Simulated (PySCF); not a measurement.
## Electronic structure of C₄H₁₆AlNSi in real space

Input file:

```
{"job": {"kind": "nmr", "xc": "PBE0", "basis": "pcSseg-1"}, "charge": 0, "multiplicity": 1}
C     -2.337720    -0.743234    -0.448426
N     -1.085911    -0.105760    -0.020893
C     -1.124938     1.334704    -0.299184
C     -0.866165    -0.350446     1.410193
Al     0.435323    -0.978189    -1.144997
C      2.088652     0.095167    -0.883882
Si     2.747930     0.494183     0.808427
H     -3.193075    -0.342640     0.123645
H     -2.494470    -0.563016    -1.519876
H     -2.268241    -1.827660    -0.284572
H     -0.193037     1.801740     0.046210
H     -1.221690     1.495181    -1.382137
H     -1.978097     1.810928     0.215348
H     -1.703003     0.053510     2.006909
H     -0.778809    -1.430564     1.586562
H      0.063100     0.135489     1.734649
H      0.417914    -2.447277    -0.488652
H     -0.224996    -0.808751    -2.604645
H      2.023286     1.029883    -1.469801
H      2.861756    -0.514972    -1.391741
H      2.739500    -0.701011     1.714148
H      1.893645     1.535205     1.482045
H      4.143290     1.044655     0.811003
```

Command:

```sh
OMP_NUM_THREADS=1 python probes_run.py task.json out
```

Geometry: PBE0-D3(BJ)/def2-SVP.

Theory: PBE0/pcSseg-1, SCF density, gas phase, non-relativistic (PySCF 2.14.0).

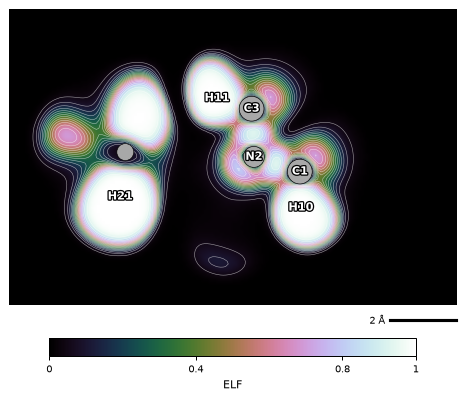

Figure 1. Electron localisation function on the plane of atoms C1, N2 and C3. Grey discs cover the atomic cores.

> Read the bonding off the picture.

- The plane passes through C, N and H nuclei.
- C–N (1.47 Å): the ELF peaks at about 0.95 between the atoms (a covalent bond).
- C–H (1.10 Å): the ELF climbs to about 1 towards the hydrogen, as it does in any bond to H (an ordinary covalent bond to hydrogen).

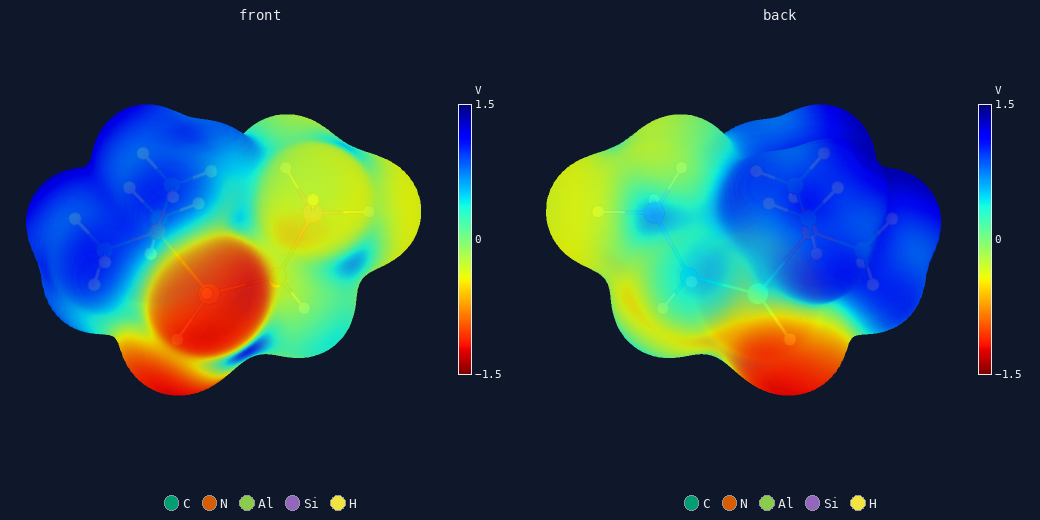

Figure 2. The molecular electrostatic potential painted on the density surface at 0.002 e/bohr³, seen from the front and from behind; red is negative and blue positive.

> Where is the surface potential most negative and most positive?

The most negative region (about −1.2 V) lies over H17 and H18, the most positive (about +1.4 V) over H8, H13 and H14.

> How polar is the molecule by this calculation?

Its dipole moment is 4.77 D.

The PBE0/pcSseg-1 NMR shielding run behind this (23 atoms in its input) took 1.7 min of wall time on one thread of Arm Neoverse N1, with a peak memory of 1 GiB. The host was shared, so the time is rough.
